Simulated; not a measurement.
# KScS2 (I-III-VI2 or I-V-VI2 ordering on rocksalt lattice): optics runs under varied settings

Aim: run 3 optics inputs for KScS2 (I-III-VI2 or I-V-VI2 ordering on rocksalt lattice) as typed, and read from each log whether it ends well.

Program: an electronic-structure code. Level of theory: plane waves, PAW; the settings change from run to run, as each input shows. These are calculated values, not measurements.

1 further run of the same task is left out (it didn't finish).

### Step 1. The system as given

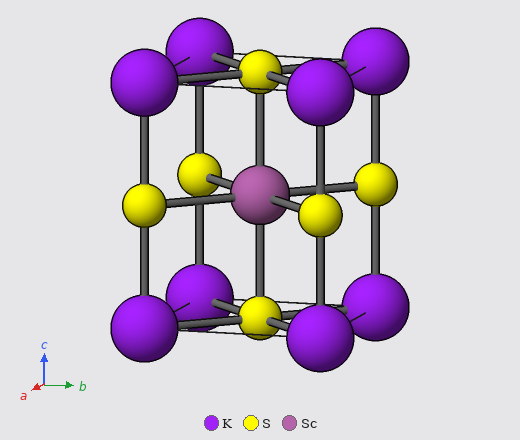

The starting structure, seen slightly off an axis (potassium purple, sulfur yellow, scandium pink). Atoms on the faces are drawn again on the opposite ones.

As a file:

```cif
data_structure
_symmetry_space_group_name_H-M 'P 1'
_symmetry_Int_Tables_number 1
_cell_length_a 4.0353
_cell_length_b 4.0353
_cell_length_c 5.4655
_cell_angle_alpha 90.000
_cell_angle_beta 90.000
_cell_angle_gamma 90.000
_cell_volume 89.00
loop_
_atom_site_label
_atom_site_type_symbol
_atom_site_fract_x
_atom_site_fract_y
_atom_site_fract_z
_atom_site_occupancy
K1 K 0.00000 0.00000 0.00000 1
S1 S 0.00000 0.00000 0.50000 1
Sc1 Sc 0.50000 0.50000 0.50000 1
S2 S 0.50000 0.50000 0.00000 1
```

Cell and atoms come from an earlier r2SCAN relaxation.

For scale, an earlier run with the standard settings (PBE, 6×6×4, gaussian width 0.1 eV, scissors 0 eV) gave tallest peak of ε₂: 9.9 at 2.10 eV.

### Step 2. Input 1

input.yaml reads:

```yaml
crystal:
  lattice:
    - [4.0352596641, 0.0, 0.0]
    - [0.0, 4.0352596641, 0.0]
    - [0.0, 0.0, 5.4654928633]
  atoms:
    - { symbol: K, position: [0.0, 0.0, 0.0] }
    - { symbol: S, position: [0.0, 0.0, 0.5] }
    - { symbol: Sc, position: [0.5, 0.5, 0.5] }
    - { symbol: S, position: [0.5, 0.5, 0.0] }
kpoints:
  mp_grid: { grid: [1, 1, 1] }
hamiltonian:
  xc: pbesol
scf:
  occupations: { method: fermi_dirac, width: 0.02 }
output:
  optics:
    e_range: [0.5, 15]
    de: 0.1
    sigma: 0.03
    scissors: 0
    scheme: gaussian
    drude_damping: 0.05
    bands: auto
```

Command:

```
> dft run input.yaml --threads 4 --pin off --max-ram 3686MiB --backend cpu --events-out ev --progress --plain --runs-dir out
```

Log:

```text
Warning: RAYON_NUM_THREADS=4 ignored (pool sized by the plan → 4); use --threads N
Engine: dft, aarch64-unknown-linux-gnu
Pseudopotentials: kind: paw
Pseudopotential: K, paw, valence charge 9, recommended cutoff 420 eV (normal), K.paw
Pseudopotential: S, paw, valence charge 6, recommended cutoff 420 eV (normal), S.paw
Pseudopotential: Sc, paw, valence charge 11, recommended cutoff 420 eV (normal), Sc.paw
Functional definition: PBEsol
  exchange = pbesol_x
  correlation = pbesol_c
Crystal: 4 atoms, lattice volume = 88.996 Å³
Basis set: ecut = 420 eV, 1739 PW (Γ)
Bands: 20, of which v1, the nominal top of the filled ones, is band 16 counted from 1 (15 counted from 0)
Symmetry: 16 space group operations
Space group: P4/mmm (ITA 123), of the structure as read, at distance tolerance 4.5e-5 Å
k-points: 1
Non-local potential: K, projectors of the file, l = 0: 3, l = 1: 2, l = 2: 2
Non-local potential: S, projectors of the file, l = 0: 2, l = 1: 2, l = 2: 2
Non-local potential: Sc, projectors of the file, l = 0: 3, l = 1: 2, l = 2: 3, l = 3: 1
PAW form: soft (Blöchl's): semilocal exchange-correlation on the pseudo side does not see the compensation charge
PAW frozen core: K, regenerated for the run's functional, and the local potential with it (the file was generated under x = pbe(κ = 0.804, μ = 0.2195149727645171), c = pbe(β = 0.06672455060314922))
PAW frozen core: S, regenerated for the run's functional, and the local potential with it (the file was generated under x = pbe(κ = 0.804, μ = 0.2195149727645171), c = pbe(β = 0.06672455060314922))
PAW frozen core: Sc, regenerated for the run's functional, and the local potential with it (the file was generated under x = pbe(κ = 0.804, μ = 0.2195149727645171), c = pbe(β = 0.06672455060314922))
PAW one-centre angular grid: K, 110 points (default); XC on 64 Gauss nodes
PAW one-centre angular grid: S, 110 points (default); XC on 64 Gauss nodes
PAW one-centre angular grid: Sc, 590 points (default); XC on 64 Gauss nodes
Initial density: superposition of atomic densities (neutral atoms: chi_scale 0, normalization atom), corrected by the library's trained network
Initial wavefunctions: pseudopotential atomic-orbital guess
Functional: x = pbesol(κ = 0.804, μ = 0.12345679012345678), c = pbesol(β = 0.046)
SCF iter   1: F=—  HF=-5392.074065 eV  |F-HF|=—  |Δ(HF+E_count)|=         —  Δρ=6.60e-2  dr2=1.02e1  ethr=1.77e-3  ⟨swp⟩=6.0  Hψ=97  notcnv=0
preconditioner: auto → Resta (q_TF=auto, 2.301 Å⁻¹)  ε∞=8.9  [insulator: Δε(μ)=1.035 eV  Ē_g=6.550 eV  σ=0.020 eV  W_gap=0.51  n_scr=20 (ndim 8)  ℏωp=18.5 eV  f_vac=0.000  D(μ)=52.86/eV (n_scr^D=1650)  ε∞_Penn≈8.9]
SCF iter   2: F=—  HF=-5391.712976 eV  |F-HF|=—  |Δ(HF+E_count)|=   3.61e-1  Δρ=4.94e-2  dr2=4.67e0  ethr=1.77e-3  ⟨swp⟩=2.0  Hψ=39  notcnv=0
SCF iter   3: F=—  HF=-5391.509016 eV  |F-HF|=—  |Δ(HF+E_count)|=   2.04e-1  Δρ=3.15e-2  dr2=1.94e0  ethr=1.77e-3  ⟨swp⟩=2.0  Hψ=22  notcnv=0
SCF iter   4: F=—  HF=-5392.118556 eV  |F-HF|=—  |Δ(HF+E_count)|=   6.10e-1  Δρ=6.53e-2  dr2=1.06e1  ethr=1.77e-3  ⟨swp⟩=2.0  Hψ=30  notcnv=0  recentre
SCF iter   5: F=—  HF=-5392.069555 eV  |F-HF|=—  |Δ(HF+E_count)|=   4.90e-2  Δρ=6.62e-2  dr2=6.16e0  ethr=1.77e-3  ⟨swp⟩=2.0  Hψ=32  notcnv=0
SCF iter   6: F=—  HF=-5391.774097 eV  |F-HF|=—  |Δ(HF+E_count)|=   2.95e-1  Δρ=5.11e-2  dr2=5.10e0  ethr=1.77e-3  ⟨swp⟩=2.0  Hψ=31  notcnv=0
SCF iter   7: F=—  HF=-5391.591261 eV  |F-HF|=—  |Δ(HF+E_count)|=   1.83e-1  Δρ=6.15e-2  dr2=5.25e0  ethr=1.77e-3  ⟨swp⟩=2.0  Hψ=27  notcnv=0
SCF iter   8: F=—  HF=-5391.559353 eV  |F-HF|=—  |Δ(HF+E_count)|=   3.19e-2  Δρ=4.54e-2  dr2=3.95e0  ethr=1.77e-3  ⟨swp⟩=2.0  Hψ=31  notcnv=0
SCF iter   9: F=—  HF=-5391.450920 eV  |F-HF|=—  |Δ(HF+E_count)|=   1.08e-1  Δρ=3.90e-2  dr2=2.07e0  ethr=1.77e-3  ⟨swp⟩=2.0  Hψ=25  notcnv=0
SCF iter  10: F=—  HF=-5391.438460 eV  |F-HF|=—  |Δ(HF+E_count)|=   1.25e-2  Δρ=3.88e-2  dr2=2.11e0  ethr=1.77e-3  ⟨swp⟩=1.0  Hψ=20  notcnv=0
SCF iter  11: F=—  HF=-5391.407975 eV  |F-HF|=—  |Δ(HF+E_count)|=   3.05e-2  Δρ=1.29e-2  dr2=2.94e-1  ethr=1.77e-3  ⟨swp⟩=1.0  Hψ=20  notcnv=0
SCF iter  12: F=—  HF=-5391.407102 eV  |F-HF|=—  |Δ(HF+E_count)|=   8.74e-4  Δρ=1.89e-2  dr2=5.98e-1  ethr=9.20e-4  ⟨swp⟩=1.0  Hψ=20  notcnv=0
SCF iter  13: F=—  HF=-5391.404864 eV  |F-HF|=—  |Δ(HF+E_count)|=   2.24e-3  Δρ=1.14e-2  dr2=2.77e-1  ethr=9.20e-4  ⟨swp⟩=1.0  Hψ=20  notcnv=0
SCF iter  14: F=—  HF=-5391.406228 eV  |F-HF|=—  |Δ(HF+E_count)|=   1.36e-3  Δρ=1.63e-2  dr2=5.51e-1  ethr=8.66e-4  ⟨swp⟩=1.0  Hψ=20  notcnv=0
SCF iter  15: F=—  HF=-5391.400709 eV  |F-HF|=—  |Δ(HF+E_count)|=   5.52e-3  Δρ=1.10e-3  dr2=2.24e-3  ethr=8.66e-4  ⟨swp⟩=1.0  Hψ=20  notcnv=0
SCF iter  16: F=—  HF=-5391.400761 eV  |F-HF|=—  |Δ(HF+E_count)|=   5.19e-5  Δρ=1.77e-3  dr2=5.47e-3  ethr=6.99e-6  ⟨swp⟩=1.0  Hψ=20  notcnv=0
SCF iter  17: F=—  HF=-5391.400727 eV  |F-HF|=—  |Δ(HF+E_count)|=   3.41e-5  Δρ=9.64e-4  dr2=1.53e-3  ethr=6.99e-6  ⟨swp⟩=1.0  Hψ=20  notcnv=0
SCF iter  18: F=—  HF=-5391.400728 eV  |F-HF|=—  |Δ(HF+E_count)|=   8.72e-7  Δρ=4.94e-4  dr2=2.35e-4  ethr=4.79e-6  ⟨swp⟩=1.0  Hψ=20  notcnv=0
SCF iter  19: F=—  HF=-5391.401029 eV  |F-HF|=—  |Δ(HF+E_count)|=   3.02e-4  Δρ=3.61e-3  dr2=2.91e-2  ethr=7.33e-7  ⟨swp⟩=2.0  Hψ=22  notcnv=0  recentre
SCF iter  20: F=—  HF=-5391.400738 eV  |F-HF|=—  |Δ(HF+E_count)|=   2.92e-4  Δρ=6.36e-4  dr2=8.56e-4  ethr=7.33e-7  ⟨swp⟩=1.0  Hψ=20  notcnv=0
SCF iter  21: F=—  HF=-5391.400739 eV  |F-HF|=—  |Δ(HF+E_count)|=   8.64e-7  Δρ=3.86e-5  dr2=1.56e-6  ethr=7.33e-7  ⟨swp⟩=1.0  Hψ=20  notcnv=0
SCF iter  22: F=—  HF=-5391.400748 eV  |F-HF|=—  |Δ(HF+E_count)|=   9.48e-6  Δρ=9.17e-5  dr2=1.74e-5  ethr=4.86e-9  ⟨swp⟩=2.0  Hψ=33  notcnv=0
SCF iter  23: F=—  HF=-5391.400748 eV  |F-HF|=—  |Δ(HF+E_count)|=   2.15e-7  Δρ=1.87e-5  dr2=7.34e-7  ethr=4.86e-9  ⟨swp⟩=1.0  Hψ=20  notcnv=0
SCF iter  24: F=—  HF=-5391.400748 eV  |F-HF|=—  |Δ(HF+E_count)|=   1.73e-9  Δρ=7.06e-6  dr2=6.19e-8  ethr=2.29e-9  ⟨swp⟩=1.0  Hψ=20  notcnv=0
SCF iter  25: F=—  HF=-5391.400748 eV  |F-HF|=—  |Δ(HF+E_count)|=  5.64e-10  Δρ=2.15e-6  dr2=8.78e-9  ethr=1.93e-10  ⟨swp⟩=1.0  Hψ=20  notcnv=0
SCF iter  26: F=—  HF=-5391.400748 eV  |F-HF|=—  |Δ(HF+E_count)|=  2.06e-10  Δρ=3.80e-7  dr2=2.11e-10  ethr=2.74e-11  ⟨swp⟩=1.0  Hψ=20  notcnv=0
SCF iter  27: F=-5391.400748 eV  HF=-5391.400748 eV  |F-HF|=0.00e0  |Δ(HF+E_count)|=  1.64e-11  Δρ=4.71e-8  dr2=2.29e-12  ethr=1.00e-12  ⟨swp⟩=2.0  Hψ=51  notcnv=0
SCF 1 converged in 27 iterations: F = -5391.400748 eV  dr2 = 2.29e-12
NSCF: frozen V_eff on 1 k-points
Optics k sum: 0 of 1 k-points
[...]
NSCF: frozen V_eff on 1 k-points
Optics k sum: 0 of 1 k-points
[...]
NSCF: frozen V_eff on 1 k-points
Optics k sum: 0 of 1 k-points
[...]
WARN: output.optics: on 26 of the rows wanted, those up to 28.946 eV, the energy-loss function is not bounded in the bands left out, and is left empty along some axis. In full: what the bands over the 68 summed would add to eps1, eps2 and the energy-loss function is held between a lower and an upper bound (14 Lanczos steps). eps1, eps2 and their loss function (loss_summed_bands) are given on every row as the summed bands alone make them. Along an axis, on a row where the two bounds hold the loss function to about 1 % of the greater of itself and 0.5 % of |1/eps|, its cell (loss_completed) is given, with the completed eps1 and eps2 that it is formed of (a cell that is left empty reads nan in the table and null in the record). The two bounds hold it so along every axis on 120 of the 146 rows up to 15.000 eV; on the other 26, the lowest at 0.500 eV, those cells are left empty along some axis; the steps ended with no row wanted left that a further step could bound, as where the summed bands' own error is too great, or, of a sum inside the cells of its k-points, where these part, or are assumed to part, too far in what the bands left out add (a denser output.optics.nscf_kmesh narrows that). The run works to bound the rows up to 28.946 eV and no higher ones: a peak of the loss function over that energy may be left empty with no warning. To have the run work for it, set output.optics.bands.spectra_wanted_up_to to a higher energy. To bound the rows up to 28.946 eV, whichever of them the table shows (the first pass's bands fell short of that, or broke a premise of the two bounds), the run solved the spectra's band pass at 68, 75 and 83 bands: the last pass reached no higher than the one whose spectra are given, or its own could not be completed for a cause that more bands do not mend, so that they are dropped. perfect_screening_sum, loss_f_sum_n_eff and, beside carriers, perfect_screening_limit are those of loss_summed_bands: over the bounded function the two sums would run over rows that are not all bounded, and lack what the bands left out lay past the top of the energy grid. Bounded is said of the bands left out alone, which are those that the basis at basis.ecutwfc holds: it says nothing of that cutoff, of the k-point mesh, of what the sum inside its cells errs by (eps2_relative_error), of the factors of all_electron_strengths, nor of how far the SCF is converged. The bands left out are taken at the k-points, and what their mean over the points' cells stands off that by is in neither bound: what is assumed of it, which the test of a row counts in, is 0.49 % of |eps| at the most among the values given; a lone k-point or star has no spread of its own, and two or three are taken to part by no less than one; an output.optics.nscf_kmesh whose points fall into four stars or more gives its own (unshifted, two points a side of a simple cubic cell, which gave two of 64 atoms their empty rows back, and three of a face- or body-centred one)
SCF converged after 27 iterations
Free energy (F): -5391.400748 eV
Harris-Foulkes:  -5391.400748 eV  (|F-HF|=0.00e0)
Internal energy: -5391.317727 eV  (E = F + TS)
E sigma→0 (E₀):  -5391.359237 eV
Entropy (-TS):   -0.083021 eV (-20.755 meV/atom)
Fermi energy:    6.806438 eV
--- Per-component energies (eV) ---
  E_band       = -246.716661
  E_kinetic    = 751.341745
  E_local      = -1601.755844  (includes V_loc(G=0)·N_el)
  E_nonlocal   = 149.544194
  E_hartree    = 540.349301
  E_xc         = -433.697965
  E_vxc        = -472.912842  (∫ρ·V_xc dr)
  E_paw        = -2861.664484  (= ΣΔE_a)
  E_vpaw       = -153.632522  (= ΣTr[D̂ρ^β])
  E_aug_tail   = 0.000010  (compensation charges beyond the density's cutoff)
  E_ewald      = -1935.795493
  E_core_change = 0.360809  (= ΣΔE_core)
  E_smearing   = -0.083021  (= −TS)
  E_closure    = 0.000000  (closes the sum)
  Σ components = -5391.400748   (vs F -5391.400748, Δ=0.00e0)
--- Band table (eV) ---
  k-point 0: bands = ["-44.0526", "-23.0311", "-22.4917", "-22.4917", "-21.7561", "-5.6623", "-5.4404", "-5.4404", "-4.7804", "-4.0596", "4.1444", "5.6814", "5.6814", "6.7739", "6.7739", "6.7778", "6.8047", "7.6496", "7.6496", "7.9212"]
```

Run time: 23 s. Hardware: 4 threads of Arm Neoverse N1, shared host; peak memory 0.55 GiB.

From the head of optics.tsv:

```
# eps2_relative_error = 0.1918
# drude_weight_relative_error = 1.0759
# drude_damping_ev = 5e-2
# drude_plasma_energy_squared_ev2(xx yy zz xy xz yz) = 0.034232 0.034232 0.016804 0.000000 0.000000 0.000000
# drude_plasma_energy_ev(xx yy zz) = 0.185019 0.185019 0.129630
# f_sum_n_eff(xx yy zz) = 24.123735 24.123735 24.118305 of n_electrons = 32.000000
# n_bands = 68
# n_bands_set_by = photon_energy
# valid_up_to_ev = 28.519680
```

The dielectric function from optics.tsv (yy equals xx), one row in 4 (narrow peaks fall between the rows):

```csv
E (eV),ε₂ xx,ε₂ zz,ε₁ xx,ε₁ zz
0.50,3.43,0.76,16.27,26.75
0.90,4.82,20.65,17.67,33.64
1.30,14.50,20.46,13.03,11.77
1.70,11.93,18.59,8.24,7.04
2.10,10.48,19.87,6.25,-0.07
2.50,11.36,11.70,2.37,-6.01
2.90,8.24,3.18,0.74,-0.36
3.30,5.87,4.36,0.63,4.16
3.70,5.36,7.85,1.32,-2.12
4.10,5.15,10.11,2.94,-3.67
4.50,6.60,4.80,-1.09,-2.53
4.90,3.47,2.80,-0.41,-1.21
5.30,2.61,1.98,0.32,0.29
5.70,2.06,2.25,1.38,1.10
6.10,2.16,2.18,2.62,1.97
6.50,3.84,2.97,3.08,2.10
6.90,4.23,3.16,1.38,1.01
7.30,3.16,2.57,2.15,2.13
7.70,4.24,3.85,1.76,3.04
8.10,4.00,3.34,1.29,2.08
8.50,4.22,4.45,1.22,1.62
8.90,4.15,4.53,0.96,1.24
9.30,4.61,6.36,0.30,1.77
9.70,4.38,4.29,-0.32,-2.64
10.10,3.42,3.17,-1.15,-1.25
10.50,2.68,2.55,-0.95,-1.44
10.90,2.41,2.23,-1.04,-1.10
11.30,2.24,2.00,-1.00,-0.93
11.70,1.87,2.02,-0.81,-0.82
12.10,1.38,1.69,-0.98,-1.07
12.50,1.08,1.31,-0.64,-1.20
12.90,0.83,0.95,-0.49,-0.65
13.30,0.86,1.03,-0.11,-0.42
13.70,0.94,1.17,0.02,-0.53
14.10,0.82,0.83,-0.07,-0.72
14.50,0.83,0.52,-0.12,-0.47
14.90,0.70,0.38,0.10,-0.24
```

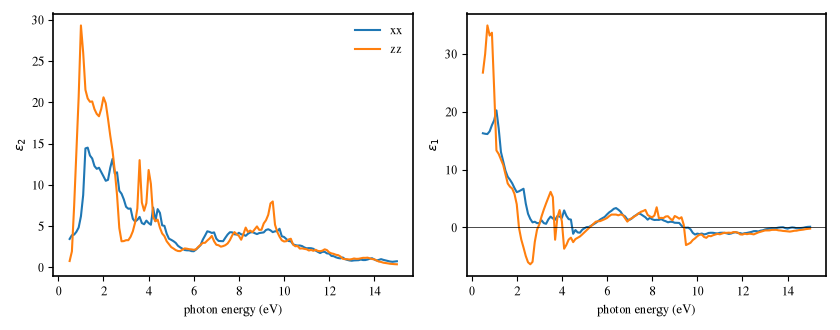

ε₂ and ε₁ against photon energy, from the bands summed.

Tallest peaks of ε₂ (mean of the periodic axes): 16.8 at 1.20 eV, 14.2 at 2.00 eV, 13.5 at 2.40 eV. The bands are partly filled, so the low end hangs on the mesh and the damping. The program's own estimate of the error of ε₂ is over 5 %, so the mesh doesn't settle this spectrum.

**Diagnosis.** No error, yet the numbers are spoiled by the input. The mesh is a single k point. To mend it, use a mesh like that of the sound run.

(Part 1 of 2 ends here.)
